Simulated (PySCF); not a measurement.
**Core-level calculation, with input and output: C3H4AlFO2**

System: C3H4AlFO2, SMILES FC1=CC=[O+][AlH2-][O]1.
Method: delta-SCF UKS HF, pcX-2 on the ionised atom, pcseg-1 elsewhere, spin-free X2C (PySCF 2.14.0).

The run did not end well. Figures and captions count atoms from 1; the log counts them from 0 in places.

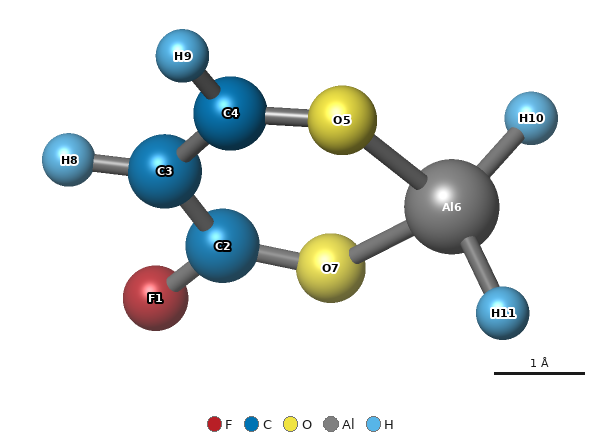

*The structure as given in the input (ball-and-stick view, seen at a tilt; atoms are numbered from 1 in the order of the input). Sticks mark near contacts.*

Bond lengths as drawn: Al–H 1.58 Å, Al–O 1.86 to 1.90 Å, C–C 1.39 to 1.40 Å, C–F 1.31 Å, C–H 1.09 to 1.10 Å and C–O 1.24 to 1.27 Å.

### Input file
```
{"job": {"kind": "xps", "xc": "HF"}, "charge": 0, "multiplicity": 1}
F     -2.008567    -1.754647    -0.380268
C     -1.012973    -0.920857    -0.192526
C     -1.326522     0.445992    -0.177329
C     -0.318558     1.382616     0.022504
O      0.913145     1.131013     0.198448
Al     1.749238    -0.529593     0.229390
O      0.107151    -1.440181    -0.046813
H     -2.358164     0.760345    -0.319953
H     -0.596809     2.449760     0.033013
H      2.632365    -0.704117    -1.074679
H      2.248491    -0.850315     1.698357
```

The first line tells a small driver script what to run in PySCF; the rest is the geometry in Å.

Hardware: 1 CPU thread, shared host.

Command:
```bash
OMP_NUM_THREADS=1 python <driver script> task.json out
```

### Log
```
ground state, core basis on atom 0 (F), 153 functions
  cycle   1  E = -607.48082615  |g| = 9.35e-01
  cycle   2  E = -607.60892518  |g| = 6.13e-01
  cycle   3  E = -607.67703320  |g| = 8.98e-02
  cycle   4  E = -607.67946628  |g| = 3.10e-02
  cycle   5  E = -607.67975159  |g| = 7.57e-03
  cycle   6  E = -607.67977880  |g| = 3.43e-03
  cycle   7  E = -607.67978527  |g| = 1.01e-03
  cycle   8  E = -607.67978600  |g| = 2.80e-04
  E(ground) = -607.67978600 Eh
hole in F 1s of atom 0
  cycle   1  E = -581.28531176  |g| = 2.56e+00
  cycle   2  E = -581.94626071  |g| = 1.18e+00
[... 313 cycles left out ...]
  cycle  71  E = -587.84858222  |g| = 6.67e-03
  cycle  72  E = -587.84858465  |g| = 5.96e-03
  cycle  73  E = -587.84856215  |g| = 5.99e-03
  cycle  74  E = -587.84870492  |g| = 6.32e-03
  cycle  75  E = -587.84856945  |g| = 7.72e-03
  cycle  76  E = -587.84860055  |g| = 8.75e-03
  cycle  77  E = -587.84845898  |g| = 8.55e-03
  cycle  78  E = -587.84854709  |g| = 8.56e-03
  cycle  79  E = -587.84869211  |g| = 5.75e-03
  cycle  80  E = -587.84866827  |g| = 5.15e-03
  E(ion) = -587.84866827 Eh   <S^2> = 0.7966   hole on atom = 1.000   binding energy = 538.977 eV
```

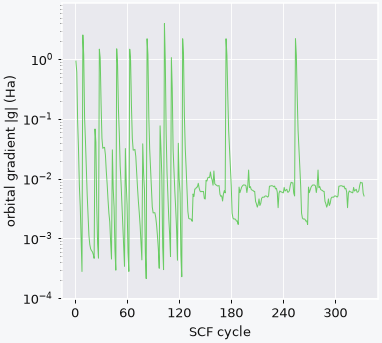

*Convergence of the self-consistent field: orbital gradient |g| against the SCF cycle.*

All cycles printed in the log are drawn one after another.

### What the run reported

- outcome: not converged
- wall time: 96 s
- peak memory: 0.63 GiB

The run did not converge. At least one of its steps failed, so the values that rest on that step are not results. Checks after the run noted: O1s on atom 6: valence filled by overlap, may be an excited ion; O1s on atom 6: not converged or hole moved.

Hardware used: one thread of Arm Neoverse V1. The machine was shared with other jobs.
